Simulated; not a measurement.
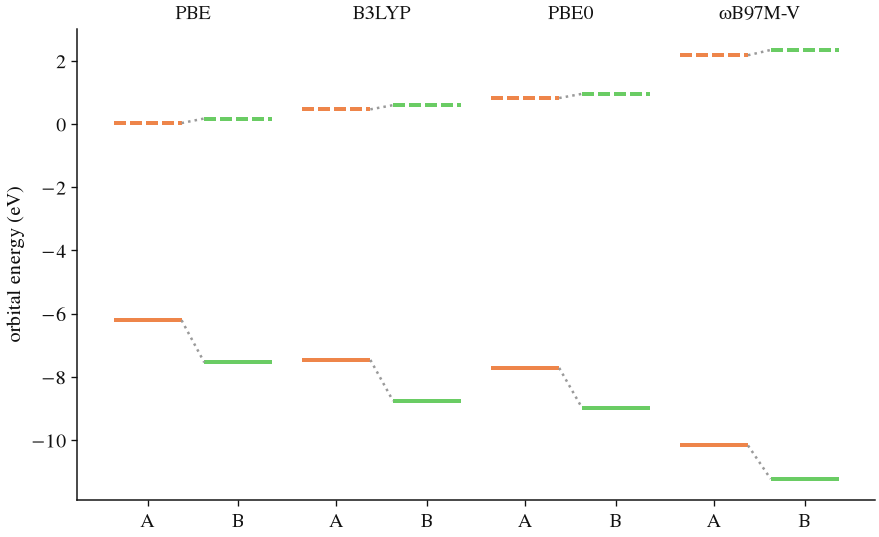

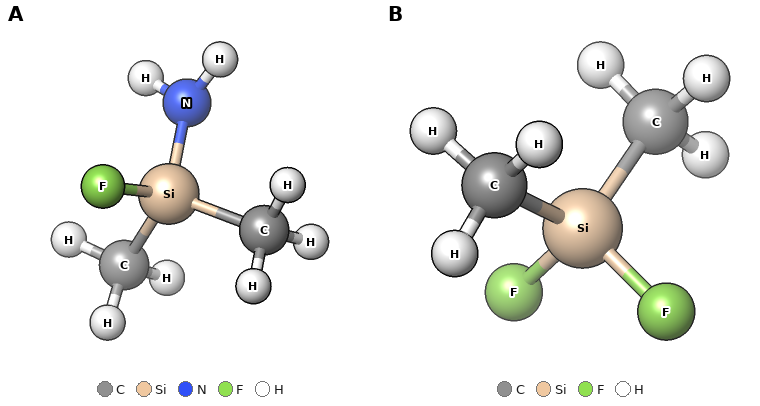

One change: A, C₂H₈FNSi (SMILES C[Si](C)(N)F), becomes B, C₂H₆F₂Si (SMILES C[Si](C)(F)F). NH₂ on Si is replaced by F. HOMO (solid) and LUMO (dashed) computed in def2-TZVPP at PBE0-D4/def2-TZVP geometries, both minima by their frequencies, gas phase. Empty levels above zero depend strongly on the basis.

> What does the change do to HOMO and LUMO?

PBE: the HOMO falls by 1.33 eV, the LUMO rises by 0.14 eV, and the separation goes from 6.24 to 7.71 eV. B3LYP: the HOMO falls by 1.30 eV, the LUMO rises by 0.13 eV, and the separation goes from 7.93 to 9.36 eV. PBE0: the HOMO falls by 1.26 eV, the LUMO rises by 0.13 eV, and the separation goes from 8.54 to 9.93 eV. ωB97M-V: the HOMO falls by 1.06 eV, the LUMO rises by 0.17 eV, and the separation goes from 12.35 to 13.57 eV.

> Do the functionals agree on the effect?

They agree on the direction for both levels; the HOMO shift lies between −1.33 and −1.06 eV and the LUMO shift between 0.13 and 0.17 eV, while the separations themselves differ by up to 6.1 eV between functionals.
